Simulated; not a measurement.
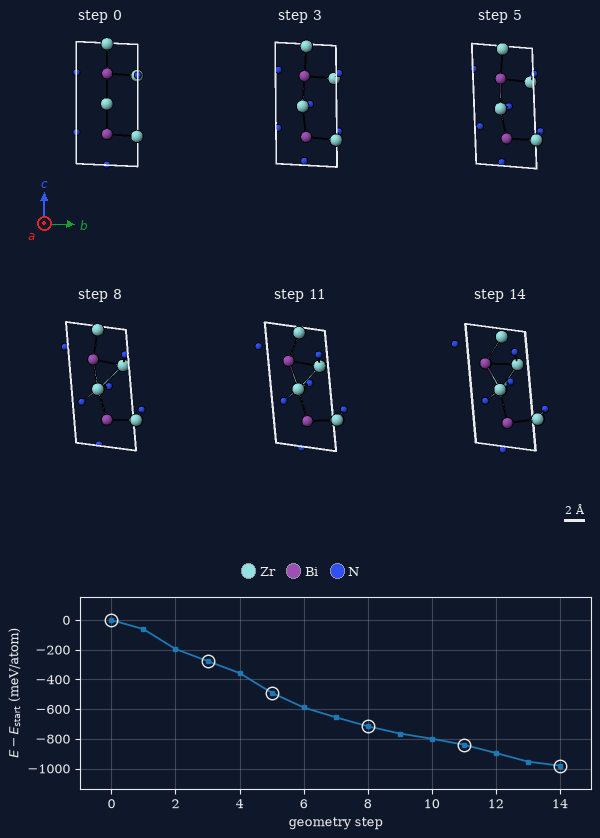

Frames of a relaxation of a crystal of Zr2BiN2 (a generated structure, set up in P1) (coarse preliminary run), marked on the history of the run. A ball-and-stick model of the cell of the calculation, seen along the a axis.

The calculation used DFT PBE, scalar-relativistic, plane waves, PAW. Settings: plane-wave cutoff 420 eV; k-point mesh 6 × 4 × 2; occupations gaussian; smearing width 0.2 eV; no spin polarisation; cell and atoms relaxed; force threshold 0.025 eV/Å; at most 60 steps.

> Describe the path.

The run was cut off at its time limit before the relaxation converged, so the last structure is only a point on the way. The largest moves relative to the cell, 1.67 Å, are those of N atoms. By element the largest moves are N 1.67 Å, Bi 1.38 Å, Zr 1.08 Å. The drawn cell changes as follows: a 4.020 → 3.214 Å (−20.0 %), b 6.172 → 6.070 Å (−1.7 %), c 12.296 → 12.019 Å (−2.3 %), α 92.6° → 102.8°, β 90.4° → 89.9°, γ 90.9° → 93.5°; the volume changes by −25.1 %. Among the contacts that change: N–Zr 4.857 → 2.304 Å, N–Zr 4.541 → 2.289 Å, N–Zr 4.614 → 2.417 Å, N–Zr 4.670 → 2.532 Å. New bonds form: N–Zr (4.54 → 2.29 Å), N–Zr (4.61 → 2.42 Å), N–Zr (4.67 → 2.53 Å), N–Zr (4.86 → 2.30 Å). Among the angles between lasting bonds that change: N–Zr–N 175.5° → 102.6°, Zr–N–Zr 175.5° → 102.6°, Zr–N–Zr 175.0° → 102.4°. The space group stays P1 (No. 1). After 14 geometry steps the energy has fallen by 980 meV per atom. Largest force component: 0.68 eV/Å at the start, 0.37 eV/Å at the end. The pressure goes from −1.41 to −0.28 GPa. From step 0 to 3: an N atom moves most (0.49 Å), volume −6.7 %, energy −276 meV per atom. From step 3 to 5: an N atom moves most (0.37 Å), volume −8.1 %, energy −213 meV per atom. From step 5 to 8: an N atom moves most (0.51 Å), volume −9.6 %, energy −226 meV per atom. From step 8 to 11: an N atom moves most (0.54 Å), volume −0.7 %, energy −124 meV per atom. From step 11 to 14: an N atom moves most (0.55 Å), volume −2.7 %, energy −141 meV per atom.

| step | E − E(0), meV/atom | largest force component, eV/Å | pressure, GPa | volume, Å³/atom |
| --- | --- | --- | --- | --- |
| 0 | 0.00 | 0.6805 | -1.41 | 30.476 |
| 1 | -61.10 | 1.2320 | -0.19 | 29.377 |
| 2 | -194.82 | 1.3619 | -2.69 | 29.022 |
| 3 | -275.98 | 1.8019 | -6.56 | 28.447 |
| 4 | -356.77 | 1.7130 | -5.96 | 27.564 |
| 5 | -488.83 | 0.8102 | -2.75 | 26.140 |
| 6 | -588.70 | 1.0049 | -1.39 | 24.863 |
| 7 | -654.43 | 1.0178 | -0.25 | 24.046 |
| 8 | -715.06 | 0.8049 | 0.44 | 23.624 |
| 9 | -763.84 | 0.7208 | 0.46 | 23.426 |
| 10 | -798.93 | 0.5987 | 0.20 | 23.393 |
| 11 | -839.05 | 0.6431 | -0.75 | 23.463 |
| 12 | -894.95 | 0.8161 | -1.13 | 23.309 |
| 13 | -953.01 | 0.6641 | -0.98 | 23.050 |
| 14 | -980.42 | 0.3666 | -0.28 | 22.828 |

The PBE cell relaxation behind this (10 atoms in its input) was stopped at its time limit after 9.6 min of wall time on one thread of Intel Xeon Platinum 8488C (Sapphire Rapids), with a peak memory of 0.76 GiB. The command was `dft run input.yaml --threads 1 --pin off --max-ram 2560MiB --backend cpu --events-out ev --progress --plain --runs-dir out`. The host was shared, so the time is rough. The program was a development build.
